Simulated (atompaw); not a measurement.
**Run report: Sb, pseudopotential generation**

- system: antimony (Sb, Z = 51), core [Kr], reference valence 4d10 5s2 5p3, valence charge 15.
- method: PAW (atompaw) potential, PBEsol, scalar-relativistic, made with atompaw 4.2.0.5

**Outcome**

```tsv
quantity	value
outcome	ended with an error
hardware	1 CPU thread, shared host
wall time	2.4 s
```

**Diagnosis**

The generator stopped with the message “atompaw: The overlap operator has at least one negative eigenvalue!”. In words: the overlap operator built from these waves and projectors is not positive definite.

**Input**
```
Sb 51
GGA-PBESOL scalarrelativistic loggrid 1500 logderivrange -4 5 226
5 5 4 0 0 0
5 1 3
0 0 0
c
c
c
c
v
c
c
c
v
c
v
2
2.50 2.05 1.85 2.10
y
0.7
n
y
1.25
n
y
-1.35
n
custom rrkj gramschmidtortho gaussian
3 0 troulliermartins
2.50
2.50
2.50
2.50
1.15
2.50
```

The lines that ask for output files, and the closing END, are left off the end of the input.

Command:
```bash
atompaw < Sb.input > Sb.log
```

**The program's output**
```
 Completed calculations for Sb (AE)

 Exchange-correlation type: GGA, Perdew-Burke-Ernzerhof modified (PBEsol)

 Radial integration grid is logarithmic
 r0 =   1.7079462E-04 h =   8.7105254E-03   n =      1500 rmax =   8.0000000E+01

 Scalar relativistic calculation

 AEatom converged in  31 iterations
   nz     =  51.00
   delta  =       1.138352783148E-15

 All Electron Orbital energies:
  n  l      occupancy      energy
  1  0      2.0000000E+00 -2.2262853E+03
  2  0      2.0000000E+00 -3.3879369E+02
  3  0      2.0000000E+00 -6.6402792E+01
  4  0      2.0000000E+00 -1.0923289E+01
  5  0      2.0000000E+00 -9.4639301E-01
  2  1      6.0000000E+00 -3.0420032E+02
  3  1      6.0000000E+00 -5.5128140E+01
  4  1      6.0000000E+00 -7.4696104E+00
  5  1      3.0000000E+00 -3.5605914E-01
  3  2      1.0000000E+01 -3.7912157E+01
  4  2      1.0000000E+01 -2.4585296E+00

 Total energy
   Total                    :   -12957.25653790756587

 ---
 Completed calculations for Sb (SC)

 Exchange-correlation type: GGA, Perdew-Burke-Ernzerhof modified (PBEsol)

 Radial integration grid is logarithmic
 r0 =   1.7079462E-04 h =   8.7105254E-03   n =      1500 rmax =   8.0000000E+01

 Scalar relativistic calculation

 SCatom converged in   2 iterations
   nz     =  51.00
   delta  =       5.941849622837E-17

 Valence Electron Orbital energies:
  n  l      occupancy      energy
   5  0      2.0000000E+00 -9.4639301E-01
   5  1      3.0000000E+00 -3.5605914E-01
   4  2      1.0000000E+01 -2.4585295E+00

 Total energy
   Total                    :   -12957.25653789529133
   Valence                  :     -469.86132558880837

 PAW parameters:
       lmax =            2
         rc =    2.5190513641998242
        irc =         1103
   rc_shape =    2.0616884106424078
    rc_vloc =    1.8570511588401548
    rc_core =    2.1162781937085207
   Vloc: Norm-conserving Troullier-Martins with l= 3;e=   0.0000E+00
   Projector type: RRKJ pseudization + Gram-Schmidt ortho.
   Gaussian compensation charge shape with gausstol =   1.0000E-04

 Number of basis functions     6
 No.   n  nodes  l      Energy         Cp coeff         Occ
  1    5    4    0   -0.9463930E+00  0.1000000E+01  0.2000000E+01
  2  999    5    0    0.7000000E+00  0.6908495E-02  0.0000000E+00
  3    5    3    1   -0.3560591E+00  0.1000000E+01  0.3000000E+01
  4  999    4    1    0.1250000E+01  0.1566788E-01  0.0000000E+00
  5    4    1    2   -0.2458530E+01  0.1000000E+01  0.1000000E+02
  6  999    2    2   -0.1350000E+01  0.1761370E+02  0.0000000E+00

 Eigenvalues of overlap operator (in the basis of projectors):
    1       -1.57133069E+01
    2        9.52882244E-04
    3        5.43179069E-03
    4        1.56114646E-01
    5        2.54349648E+00
    6        7.35071926E+01

The overlap operator has at least one negative eigenvalue!
It might be not positive definite...
Program is stopping.
This probably means that your projectors are too similar
or that your PAW basis is incomplete.
Advice: try to change your input parameters (f.i. : reference energies).
```

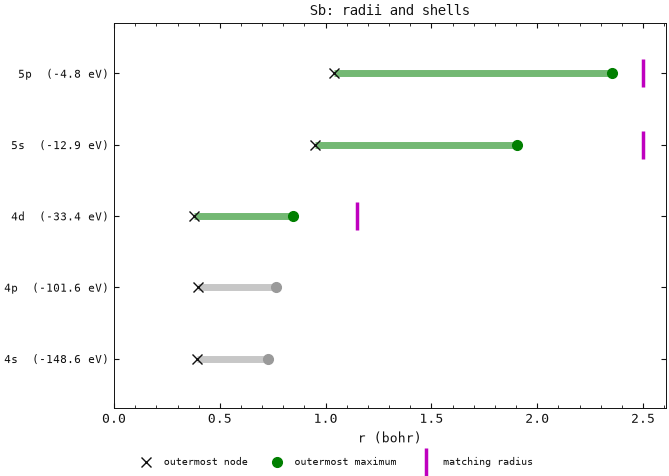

*Outer shells of the all-electron reference atom: each bar runs from the outermost node (or the nucleus) to the outermost maximum of u(r); the tick is the radius chosen for the pseudo-wave. Shells without a tick have no pseudo-wave of their own. Levels, nodes and maxima are from ld1.x, scalar-relativistic.*

- Radii against the shells: 4d: 1.15 bohr, outside the maximum; 5s: 2.50 bohr, outside the maximum; 5p: 2.50 bohr, outside the maximum.
